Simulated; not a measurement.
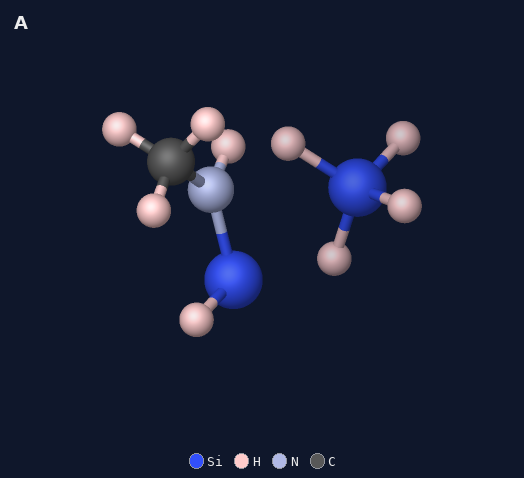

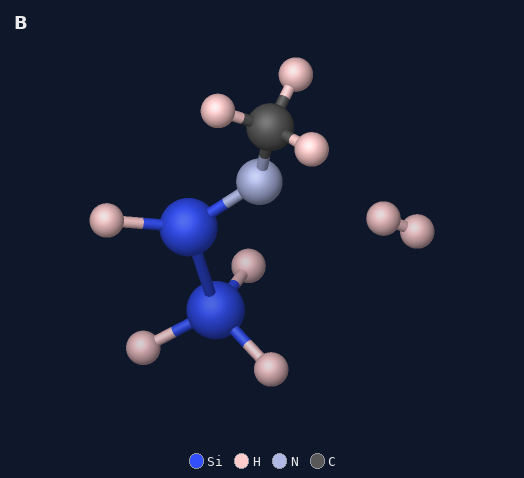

2 stationary structures of one formula. Geometries: PBE0-D4/def2-TZVP. Electronic energies: CCSD(T)/CBS (MP2 limit from def2-TZVPP and def2-QZVPP plus CCSD(T) − MP2), without zero-point energy. Each is one conformer, not always the lowest.

### Which is lowest in energy, and by how much?

A is lowest (a minimum); B lies 0.880 eV above it (a saddle point of order 1).

Give E(B) − E(A) in eV at these levels too: RHF-CCSD(T) (frozen core)/def2-SVP; CCSD(T)/CBS (MP2 limit from def2-TZVPP and def2-QZVPP plus CCSD(T) − MP2); PBE0-D4/def2-TZVPP; ωB97X-V/def2-TZVPP; PBE0-D4/def2-SVP; r2SCAN0-D4/def2-TZVPP; PBE-D4/def2-SVP; PBE-QIDH (frozen core)/def2-TZVPP.

```tsv
level	E(B) − E(A) (eV)
RHF-CCSD(T) (frozen core)/def2-SVP	+1.077
CCSD(T)/CBS (MP2 limit from def2-TZVPP and def2-QZVPP plus CCSD(T) − MP2)	+0.880
PBE0-D4/def2-TZVPP	+0.845
ωB97X-V/def2-TZVPP	+0.947
PBE0-D4/def2-SVP	+0.973
r2SCAN0-D4/def2-TZVPP	+0.851
PBE-D4/def2-SVP	+0.812
PBE-QIDH (frozen core)/def2-TZVPP	+0.883
```

Timing: 14 of the runs behind this (inputs of 13 atoms) needed 1.5 to 16 s of wall time each (median 7.5 s), on 4 threads of Intel Xeon at 2.5 GHz. Among them: PBE-D4/def2-SVP (2 runs), 1.5 to 1.6 s each; wB97X-V/def2-TZVPP (2 runs), 13 to 16 s each. This isn't a like-for-like benchmark. The hosts were shared with other jobs. The program was a development build.
